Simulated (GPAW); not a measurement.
# MgBr₂: crystal density minus free atoms

MgBr₂ in the trigonal space group P3̄m1; a = 3.892 Å and c = 7.069 Å. Plotted is the PBE density from GPAW (a 450 eV cutoff and 6 × 6 × 3 k-points) minus the superposed densities of free spherical atoms, in a plane that holds the shortest Br–Mg distance. The geometry is the one relaxed with PBE. Red marks more electrons than in the free atoms, blue fewer; grey discs hide the 0.65 Å about each nucleus in or near the plane.

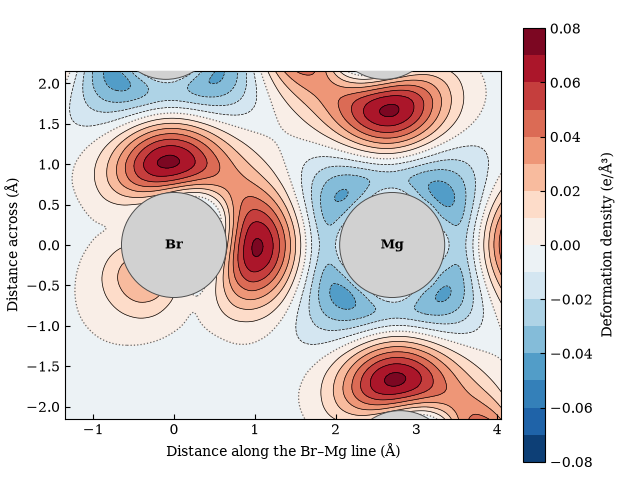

Br and Mg are 2.70 Å apart. Along the line between them the deformation density peaks 1.07 Å from Br, at 0.079 e/Å³; halfway it is 0.046 e/Å³. Counted over the region closer to an atom than to any other, the charges are Br −0.17 e and Mg +0.33 e (positive where electrons were lost).

Unless a measurement is named, the values are calculated.

Measured cost: 20 s on 1 thread of Intel Xeon at 2.80GHz (Skylake/Cascade Lake), shared host (GPAW, SCF and density, PBE, MgBr2, 3 atoms, k-mesh 6×6×3, cutoff 450 eV).
